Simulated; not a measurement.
# CH2FOSi with multiplicity 2: molecular dynamics

Aim: follow the molecule's vibrations and see whether its bonds hold. The start is relaxed first. Runs: 150 steps of 0.5 fs under a Nosé-Hoover thermostat at 300 K; 40 steps of 3 fs at constant energy, with velocities drawn for 300 K. SMILES of the start: [O][SiH]=CF.

Method: UKS PBE/STO-3G.

1 further run of the same task is left out (it didn't finish).

## Step 1: The starting structure

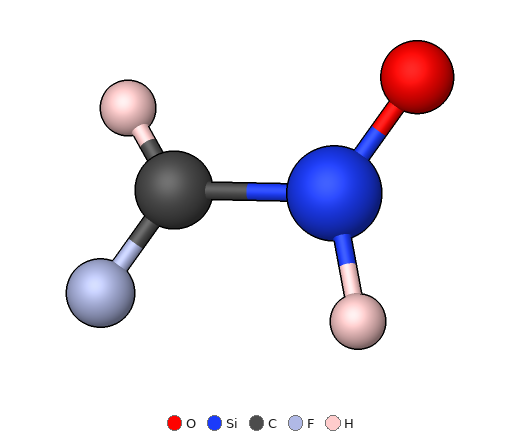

The starting structure, seen from a chosen angle (oxygen red, silicon blue, carbon dark grey, fluorine light blue, hydrogen pink).

Structure file:

```xyz
6

O     2.1117   -0.3982    0.4624
Si    0.8784   -0.0895   -0.3434
C    -0.7995    0.0634    0.4357
F    -1.8936    0.3433   -0.2749
H     0.7328    0.1368   -1.7666
H    -1.0297   -0.0558    1.4868
```

## Step 2: Relaxing the start

Contents of input.yaml:

```yaml
crystal:
  periodic: [false, false, false]
  atoms:
    - { symbol: O, position_ang: [2.11165, -0.39821, 0.46241] }
    - { symbol: Si, position_ang: [0.8784, -0.08946, -0.3434] }
    - { symbol: C, position_ang: [-0.79951, 0.0634, 0.43573] }
    - { symbol: F, position_ang: [-1.8936, 0.34327, -0.27489] }
    - { symbol: H, position_ang: [0.73279, 0.13678, -1.76664] }
    - { symbol: H, position_ang: [-1.02973, -0.05577, 1.48679] }
magnetization:
  spin_polarized: true
  initial_magnetization: 1
basis:
  gaussian: { orbitals: STO-3G }
hamiltonian:
  xc: pbe
relax:
  f_tol: 0.02
  max_steps: 40
```

Started as:

```bash
dft run input.yaml --threads 1 --pin off --max-ram 2048MiB --backend cpu --events-out ev --progress --plain --runs-dir out
```

Standard output, shortened:

```text
Warning: RAYON_NUM_THREADS=1 ignored (pool sized by the plan → 1); use --threads N
[...]
Functional definition: PBE
[...]
365 factors; integrals over basis functions are off by at most 1.1e-5 eV
[...]
mean field -13525.36182077 eV, -497.0478790939 hartree, gradient 6.0e-5 eV, S^2 0.757740; 1 other end points of the search recorded, 0 dependent functions left out
[...]
reference -13525.36183543 eV, -497.0478796326 hartree; 20, 19 occupied and 6, 7 virtual orbitals, 365 factors
relax step   1: F+E_penalty+E_count = -13525.36182077 eV  Δ(F+E_penalty+E_count) = +0.000e0 eV  max|allowed force component| = 4.569e0 eV/Å  Δτ_max = 0.0000 Å  (43 SCF iters, accepted)
[...]
relax step   4: F+E_penalty+E_count = -13525.67746870 eV  Δ(F+E_penalty+E_count) = -3.682e-3 eV  max|allowed force component| = 4.238e-2 eV/Å  Δτ_max = 0.0098 Å  (32 SCF iters, accepted)
[...]
relax step   5: F+E_penalty+E_count = -13525.67760085 eV  Δ(F+E_penalty+E_count) = -1.322e-4 eV  max|allowed force component| = 1.259e-2 eV/Å  Δτ_max = 0.0048 Å  (25 SCF iters, accepted)
365 factors; integrals over basis functions are off by at most 1.2e-5 eV
[...]
mean field -13525.67760085 eV, -497.0594837975 hartree, gradient 2.6e-5 eV, S^2 0.766620; 2 other end points of the search recorded, 0 dependent functions left out
[...]
reference -13525.67761537 eV, -497.0594843313 hartree; 20, 19 occupied and 6, 7 virtual orbitals, 365 factors
Total energy: -13525.67761537 eV, -497.0594843313 hartree
Atom 0 at     2.164602    -0.414091     0.493305 Å, force    -0.012586     0.003459    -0.007338 eV/Å
Atom 1 at     0.835924    -0.082811    -0.339882 Å, force     0.006181    -0.003343     0.011502 eV/Å
Atom 2 at    -0.806852     0.068053     0.415381 Å, force    -0.006685     0.001153    -0.012343 eV/Å
Atom 3 at    -1.951689     0.350310    -0.288279 Å, force     0.003390    -0.001062     0.007742 eV/Å
Atom 4 at     0.751926     0.139879    -1.789887 Å, force     0.004169    -0.000210     0.000390 eV/Å
Atom 5 at    -0.993911    -0.061330     1.509362 Å, force     0.005531     0.000004     0.000048 eV/Å
Dipole moment:    -0.313956     0.064340    -0.101038 e Å
```

It took 10 s on 1 thread of Arm Neoverse V2, shared host; peak memory 0.15 GiB.

Relaxation path:

```csv
step,energy from step 1 (eV),largest force component (eV/Å)
1,0.0000,4.5694
2,-0.2439,2.4166
3,-0.3120,0.5333
4,-0.3156,0.0424
5,-0.3158,0.0126
```

Step 1 is the start.

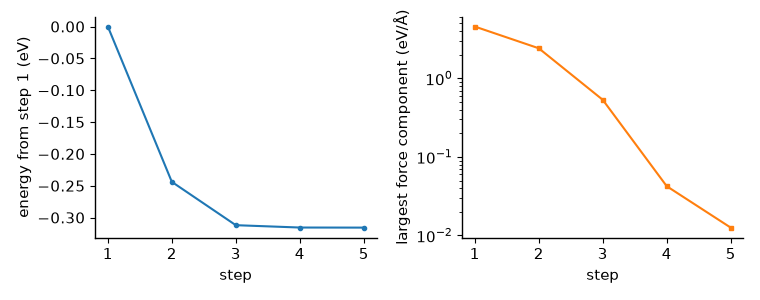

Energy and largest force along the relaxation.

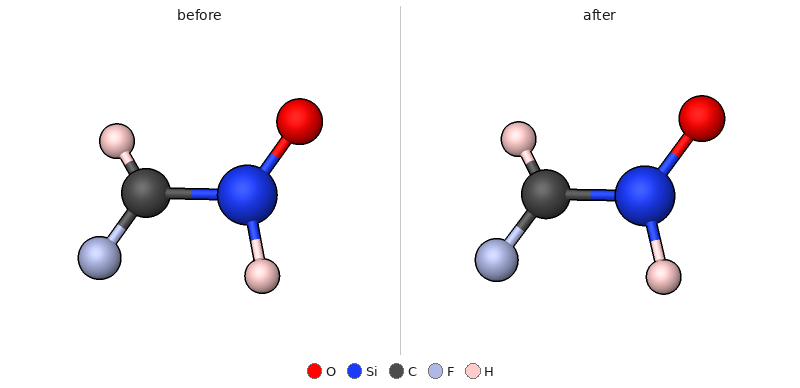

Before and after, at one scale.

After: Bond lengths: O1–Si2 1.603 Å, Si2–C3 1.814 Å, C3–F4 1.373 Å, Si2–H5 1.469 Å, C3–H6 1.117 Å. Angles: O1–Si2–C3 123.5°, O1–Si2–H5 126.3°, C3–Si2–H5 110.3°, Si2–C3–F4 124.0°, Si2–C3–H6 123.3°, F4–C3–H6 112.7°.

## Step 3: Run 1

150 steps of 0.5 fs under a Nosé-Hoover thermostat at 300 K, from the relaxed start. H is given a mass of 3.016 u.

Contents of input.yaml:

```yaml
crystal:
  periodic: [false, false, false]
  atoms:
    - { symbol: O, position_ang: [2.164602, -0.414091, 0.493305] }
    - { symbol: Si, position_ang: [0.835924, -0.082811, -0.339882] }
    - { symbol: C, position_ang: [-0.806852, 0.068053, 0.415381] }
    - { symbol: F, position_ang: [-1.951689, 0.35031, -0.288279] }
    - { symbol: H, position_ang: [0.751926, 0.139879, -1.789887] }
    - { symbol: H, position_ang: [-0.993911, -0.06133, 1.509362] }
magnetization:
  spin_polarized: true
  initial_magnetization: 1
basis:
  gaussian: { orbitals: STO-3G }
hamiltonian:
  xc: pbe
md:
  timestep: 0.5
  n_steps: 150
  ensemble: nvt_nose_hoover
  temperature: 300.0
  initial_velocities: maxwell_boltzmann
  seed: 791900
  nose_hoover: { tau: 50.0, chain_length: 5 }
  masses: [{ species: H, mass: 3.016 }]
```

Started as:

```bash
dft run input.yaml --threads 1 --pin off --max-ram 2048MiB --backend cpu --events-out ev --progress --plain --runs-dir out
```

Standard output, shortened:

```text
Warning: RAYON_NUM_THREADS=1 ignored (pool sized by the plan → 1); use --threads N
[...]
Functional definition: PBE
[...]
365 factors; integrals over basis functions are off by at most 1.2e-5 eV
[...]
mean field -13525.67760039 eV, -497.0594837808 hartree, gradient 4.5e-5 eV, S^2 0.766621; 1 other end points of the search recorded, 0 dependent functions left out
[...]
reference -13525.67761489 eV, -497.0594843137 hartree; 20, 19 occupied and 6, 7 virtual orbitals, 365 factors
md step     0: t =     0.00 fs  T =   300.0 K  F+E_penalty+E_count = -13525.67760039 eV  E_kin = 0.155112 eV  conserved = -13525.52248839 eV  (50 SCF iters)
[...]
md step    18: t =     9.00 fs  T =   183.9 K  F+E_penalty+E_count = -13525.61650300 eV  E_kin = 0.095071 eV  conserved = -13525.52226753 eV  (26 SCF iters)
[...]
md step    36: t =    18.00 fs  T =   120.9 K  F+E_penalty+E_count = -13525.58044085 eV  E_kin = 0.062502 eV  conserved = -13525.52216645 eV  (26 SCF iters)
[...]
md step    54: t =    27.00 fs  T =   118.0 K  F+E_penalty+E_count = -13525.57255635 eV  E_kin = 0.061004 eV  conserved = -13525.52208364 eV  (26 SCF iters)
[...]
md step    72: t =    36.00 fs  T =   184.5 K  F+E_penalty+E_count = -13525.59798663 eV  E_kin = 0.095413 eV  conserved = -13525.52206029 eV  (27 SCF iters)
md step    73: t =    36.50 fs  T =   174.5 K  F+E_penalty+E_count = -13525.59201993 eV  E_kin = 0.090235 eV  conserved = -13525.52199434 eV  (27 SCF iters)
md step    74: t =    37.00 fs  T =   169.3 K  F+E_penalty+E_count = -13525.58858457 eV  E_kin = 0.087520 eV  conserved = -13525.52197513 eV  (27 SCF iters)
```

## Step 4: The output, continued: dynamics from the start

Output, continued, shortened:

```text
md step    75: t =    37.50 fs  T =   169.4 K  F+E_penalty+E_count = -13525.58797889 eV  E_kin = 0.087587 eV  conserved = -13525.52200481 eV  (27 SCF iters)
[...]
md step    94: t =    47.00 fs  T =   239.1 K  F+E_penalty+E_count = -13525.60938313 eV  E_kin = 0.123606 eV  conserved = -13525.52217777 eV  (27 SCF iters)
[...]
md step   113: t =    56.50 fs  T =   254.0 K  F+E_penalty+E_count = -13525.59368761 eV  E_kin = 0.131316 eV  conserved = -13525.52228908 eV  (25 SCF iters)
[...]
md step   132: t =    66.00 fs  T =   181.5 K  F+E_penalty+E_count = -13525.53412304 eV  E_kin = 0.093861 eV  conserved = -13525.52215665 eV  (27 SCF iters)
[...]
md step   149: t =    74.50 fs  T =   346.7 K  F+E_penalty+E_count = -13525.59997019 eV  E_kin = 0.179265 eV  conserved = -13525.52233287 eV  (32 SCF iters)
[...]
md step   150: t =    75.00 fs  T =   327.7 K  F+E_penalty+E_count = -13525.58837988 eV  E_kin = 0.169412 eV  conserved = -13525.52224746 eV  (42 SCF iters)
Total energy: -13525.58839466 eV, -497.0562055306 hartree
Atom 0 at     2.211398    -0.328183     0.481872 Å, force    -0.041457    -0.110188     0.248104 eV/Å
Atom 1 at     0.846314    -0.130083    -0.320581 Å, force    -0.464599     0.263695    -1.150612 eV/Å
Atom 2 at    -0.862737    -0.043230     0.355483 Å, force     0.642572    -0.102426     1.525470 eV/Å
Atom 3 at    -1.972542     0.444714    -0.260849 Å, force    -0.318523     0.092808    -0.597368 eV/Å
Atom 4 at     0.806831     0.048027    -1.814663 Å, force    -0.017977    -0.085544     0.706923 eV/Å
Atom 5 at    -1.039891    -0.136490     1.480813 Å, force     0.199984    -0.058346    -0.732517 eV/Å
Dipole moment:    -0.324110     0.050487    -0.072550 e Å
```

Wall time 3.1 min (1 thread of Arm Neoverse V2, shared host); peak memory 0.09 GiB.

## Step 5: What the atoms did

The trajectory, every 6 steps (energies from step 0):

```csv
time (fs),T (K),potential energy change (meV/atom),conserved energy change (meV/atom)
0.0,300,0.0,0.00
3.0,174,10.9,0.07
6.0,131,14.7,0.06
9.0,184,10.2,0.04
12.0,168,11.7,0.06
15.0,168,11.9,0.04
18.0,121,16.2,0.05
21.0,112,17.2,0.08
24.0,223,7.9,0.01
27.0,118,17.5,0.07
30.0,65,22.3,0.10
33.0,206,10.5,0.01
36.0,185,13.3,0.07
39.0,189,13.6,0.04
42.0,150,17.8,0.07
45.0,135,19.8,0.10
48.0,290,7.4,0.02
51.0,237,13.6,0.06
54.0,140,22.9,0.12
57.0,268,13.1,0.03
60.0,211,19.5,0.08
63.0,146,26.1,0.10
66.0,182,23.9,0.06
69.0,125,29.7,0.13
72.0,266,18.5,0.06
75.0,328,14.9,0.04
```

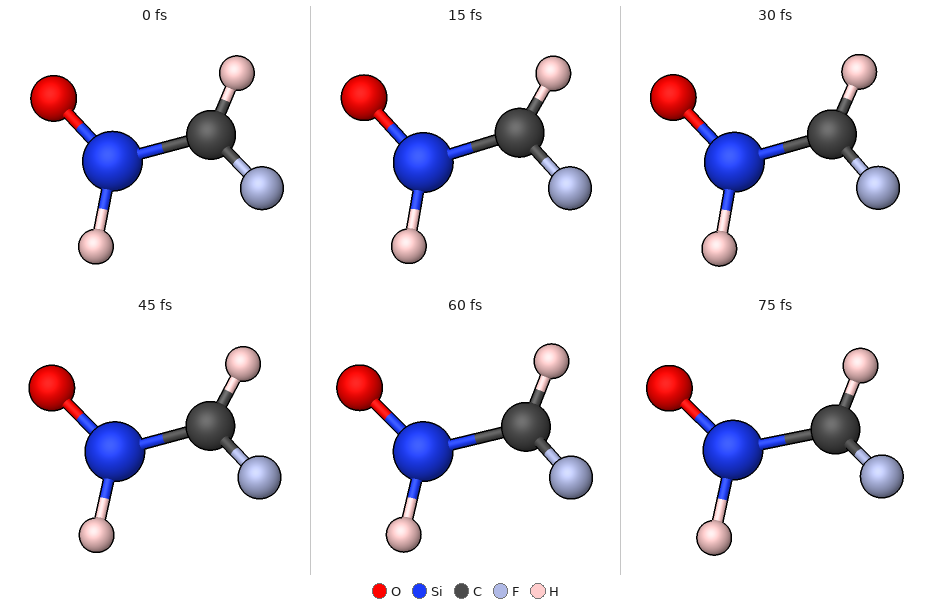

The system at six times, viewed from a chosen angle. Sticks join atoms within a bonding distance in each frame.

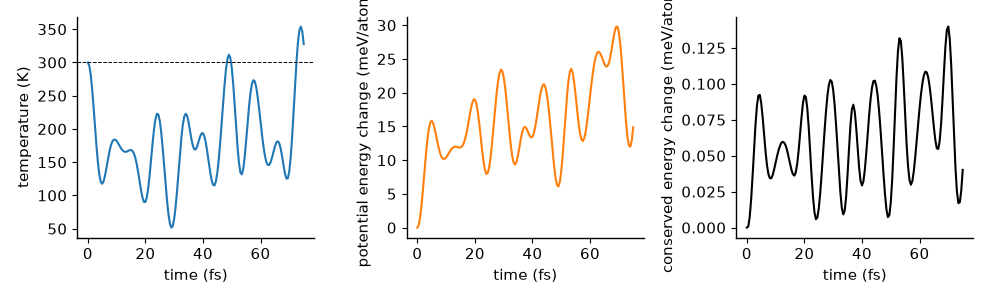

Traces against time; each panel has its own scale. The dashed line is the set temperature.

## Step 6: Positions and forces

Extended XYZ, with forces in eV/Å:

```xyz
6
time_fs=9.5 T=184 dE=0.0612
O     2.151   -0.389    0.500    0.291   -0.079    0.072
Si    0.833   -0.101   -0.349   -0.309    0.152   -0.300
C    -0.807    0.081    0.421    0.727   -0.551    1.541
F    -1.917    0.357   -0.281   -1.359    0.397   -1.022
H     0.713    0.154   -1.812    0.081   -0.069    0.405
H    -1.071   -0.130    1.514    0.568    0.150   -0.696
6
time_fs=19.0 T=97 dE=0.1102
O     2.150   -0.367    0.509    0.049   -0.046   -0.233
Si    0.823   -0.116   -0.361    0.236   -0.089    1.156
C    -0.775    0.069    0.469   -1.373    0.571   -2.596
F    -1.923    0.375   -0.304    1.236   -0.337    1.038
H     0.689    0.159   -1.770   -0.017    0.121   -0.612
H    -1.035   -0.182    1.490   -0.131   -0.220    1.247
6
time_fs=28.0 T=72 dE=0.1294
O     2.153   -0.349    0.508    0.041   -0.076   -0.121
Si    0.818   -0.131   -0.351   -0.154    0.332   -0.533
C    -0.816    0.072    0.433    1.518   -0.929    1.846
F    -1.899    0.385   -0.297   -1.398    0.263   -0.329
H     0.672    0.181   -1.818    0.213   -0.180    0.698
H    -0.979   -0.232    1.550   -0.220    0.590   -1.560
6
time_fs=37.5 T=169 dE=0.0896
O     2.159   -0.332    0.500    0.162   -0.128    0.006
Si    0.810   -0.140   -0.346    0.510    0.026    0.420
C    -0.788    0.038    0.432   -0.539    0.513   -2.081
F    -1.912    0.402   -0.292    0.278   -0.153    0.353
H     0.702    0.170   -1.750    0.010    0.094   -0.620
H    -1.000   -0.196    1.452   -0.421   -0.351    1.921
6
time_fs=47.0 T=239 dE=0.0682
O     2.175   -0.322    0.492    0.191   -0.157    0.175
Si    0.818   -0.147   -0.337    0.512    0.227   -0.698
C    -0.798    0.011    0.397   -1.461    0.007    1.578
F    -1.927    0.417   -0.280    0.171   -0.089   -0.164
H     0.746    0.169   -1.782   -0.019   -0.102    0.234
H    -1.065   -0.173    1.507    0.605    0.115   -1.125
6
time_fs=56.0 T=234 dE=0.0931
O     2.199   -0.319    0.491   -0.306   -0.093   -0.082
Si    0.839   -0.149   -0.341   -0.611    0.304    0.150
C    -0.874   -0.013    0.407    2.521   -0.385   -0.349
F    -1.941    0.431   -0.275   -1.279    0.394   -0.704
H     0.786    0.149   -1.795   -0.050   -0.118    0.286
H    -1.034   -0.146    1.486   -0.274   -0.102    0.698
6
time_fs=65.5 T=180 dE=0.1435
O     2.212   -0.321    0.487   -0.300   -0.082   -0.037
Si    0.848   -0.142   -0.340   -0.303    0.077    0.840
C    -0.843   -0.054    0.411   -1.368    0.962   -0.802
F    -1.990    0.455   -0.287    2.032   -1.000    1.187
H     0.814    0.099   -1.765   -0.149    0.051   -0.524
H    -1.037   -0.139    1.527    0.088   -0.007   -0.665
6
time_fs=75.0 T=328 dE=0.0892
O     2.211   -0.328    0.482   -0.042   -0.110    0.248
Si    0.846   -0.130   -0.321   -0.465    0.264   -1.151
C    -0.863   -0.043    0.355    0.643   -0.102    1.526
F    -1.972    0.445   -0.261   -0.319    0.093   -0.597
H     0.807    0.048   -1.815   -0.018   -0.086    0.707
H    -1.040   -0.137    1.481    0.200   -0.058   -0.733
```

On run 1: Against a set 300 K the second half averages 202 K with a spread of 64 K; 19 meV/atom has gone into potential energy, and a thermostat that acts over some 50 fs has not made it up in 75 fs. The conserved energy strays from its start by at most 0.14 meV/atom, 0.9 % of the mean kinetic energy, so a step of 0.5 fs is short enough over this time. No bond forms or breaks.

## Step 7: Run 2

40 steps of 3 fs at constant energy, with velocities drawn for 300 K, starting from the last frame of an earlier run, with new velocities.

Contents of input.yaml:

```yaml
crystal:
  periodic: [false, false, false]
  atoms:
    - { symbol: O, position_ang: [2.211398, -0.328183, 0.481872] }
    - { symbol: Si, position_ang: [0.846314, -0.130083, -0.320581] }
    - { symbol: C, position_ang: [-0.862737, -0.04323, 0.355483] }
    - { symbol: F, position_ang: [-1.972542, 0.444714, -0.260849] }
    - { symbol: H, position_ang: [0.806831, 0.048027, -1.814663] }
    - { symbol: H, position_ang: [-1.039891, -0.13649, 1.480813] }
magnetization:
  spin_polarized: true
  initial_magnetization: 1
basis:
  gaussian: { orbitals: STO-3G }
hamiltonian:
  xc: pbe
md:
  timestep: 3.0
  n_steps: 40
  ensemble: nve
  temperature: 300.0
  initial_velocities: maxwell_boltzmann
  seed: 184626
```

Started as:

```bash
dft run input.yaml --threads 1 --pin off --max-ram 2048MiB --backend cpu --events-out ev --progress --plain --runs-dir out
```

Standard output, shortened:

```text
Warning: RAYON_NUM_THREADS=1 ignored (pool sized by the plan → 1); use --threads N
[...]
Functional definition: PBE
[...]
366 factors; integrals over basis functions are off by at most 7.2e-6 eV
[...]
mean field -13525.58838320 eV, -497.0562051093 hartree, gradient 1.5e-5 eV, S^2 0.764600; 1 other end points of the search recorded, 0 dependent functions left out
[...]
reference -13525.58839796 eV, -497.0562056521 hartree; 20, 19 occupied and 6, 7 virtual orbitals, 366 factors
md step     0: t =     0.00 fs  T =   300.0 K  F+E_penalty+E_count = -13525.58838320 eV  E_kin = 0.155112 eV  conserved = -13525.43327120 eV  (41 SCF iters)
[...]
md step    10: t =    30.00 fs  T = 19287.8 K  F+E_penalty+E_count = -13520.08946650 eV  E_kin = 9.972538 eV  conserved = -13510.11692820 eV  (62 SCF iters)
[...]
md step    39: t =   117.00 fs  T = 19064.8 K  F+E_penalty+E_count = -13519.96474030 eV  E_kin = 9.857279 eV  conserved = -13510.11375751 eV  (71 SCF iters)
[...]
md step    40: t =   120.00 fs  T = 18937.6 K  F+E_penalty+E_count = -13519.90623366 eV  E_kin = 9.791479 eV  conserved = -13510.12105011 eV  (188 SCF iters)
Total energy: -13519.90625527 eV, -496.8473907596 hartree
Atom 0 at     1.970810    -0.611732     0.370690 Å, force     0.677493    -0.145432     0.044111 eV/Å
Atom 1 at     1.119876    -0.039030    -0.829136 Å, force    -2.484546     0.600698     0.622444 eV/Å
Atom 2 at    -0.923793     0.604293    -0.236041 Å, force     1.044395    -0.699343    -1.011683 eV/Å
Atom 3 at    -1.811973     0.097745    -1.141949 Å, force     0.361878     0.237103     0.421812 eV/Å
Atom 4 at     1.597933     0.660368    -2.045507 Å, force     0.400778     0.006976    -0.076685 eV/Å
Atom 5 at    -7.933188     0.038608    41.300785 Å, force     0.000003    -0.000003     0.000002 eV/Å
Dipole moment:    -0.182954    -0.001611    -0.425278 e Å
```

It took 68 s on 1 thread of Arm Neoverse V2, shared host; peak memory 0.093 GiB.

## Step 8: The trajectory

One step in 2; energies are changes from step 0:

```csv
time (fs),T (K),potential energy change (meV/atom),total energy change (meV/atom)
0.0,300,0.0,0.00
6.0,218,18.5,11.45
12.0,309,2.7,3.53
18.0,426,105.3,116.18
24.0,3408,351.1,618.96
30.0,19288,916.5,2552.72
36.0,18916,949.0,2553.16
42.0,19184,924.8,2552.11
48.0,19217,921.9,2551.99
54.0,18980,943.1,2552.87
60.0,18695,967.5,2552.64
66.0,18592,976.4,2552.70
72.0,18749,962.4,2552.20
78.0,19087,932.2,2551.20
84.0,19245,917.9,2550.50
90.0,18843,953.0,2550.91
96.0,18562,978.6,2552.32
102.0,19038,937.3,2550.94
108.0,19472,899.4,2550.45
114.0,19256,919.2,2551.58
120.0,18938,947.0,2552.04
```

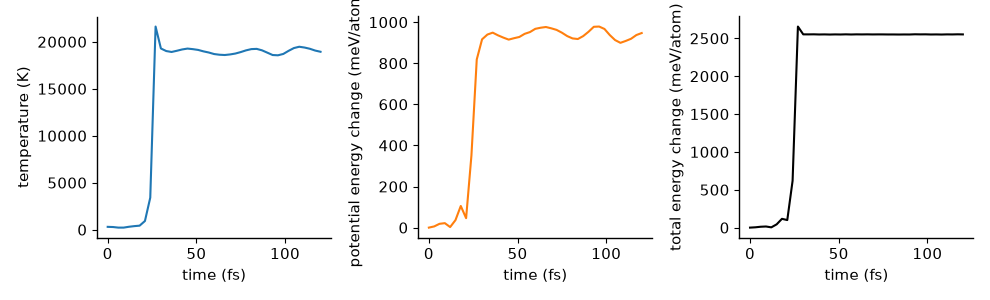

Time series of the run, each on its own scale.

Bonds that form or break, judged by distance (formed within 1.15 times the sum of covalent radii and held on average over 12 fs, broken when stretched by half; pairs already stretched at the start don't count as bonds):

```csv
time (fs),bond,event
27.0,C3–H6,breaks
```

Reading of run 2. The temperature runs away to 21622 K: the integration has become unstable, and nothing after that is physical.

## Step 9: What came out

| quantity | value |
| --- | --- |
| relaxation of the start | 4 moves, 0.316 eV lower |
| run 1: length | 150 steps of 0.5 fs |
| run 1: temperature, first and last step | 300 and 328 K |
| run 1: temperature, second half | mean 202 K, from 115 to 354 K |
| run 1: potential energy, second half | +19 meV/atom from this run's first step |
| run 1: largest change of the conserved energy | 0.14 meV/atom |
| run 1: bonds formed or broken | 0 |
| run 2: length | 40 steps of 3 fs |
| run 2: temperature, first and last step | 300 and 18938 K |
| run 2: temperature, second half | mean 18955 K, from 18562 to 19472 K |
| run 2: potential energy, second half | +945 meV/atom from this run's first step |
| run 2: largest change of the total energy | 2655.75 meV/atom |
| run 2: bonds formed or broken | 1 |

Mean temperatures of the second halves: 202 K, none that means anything (unstable run). Bonds changed in run 2 (an artefact of the unstable or too long step). Averages from a run of 120 fs with 6 atoms are rough. The nuclei move classically, without zero-point motion, which matters most for hydrogen. The basis is very small, so the numbers are rough.
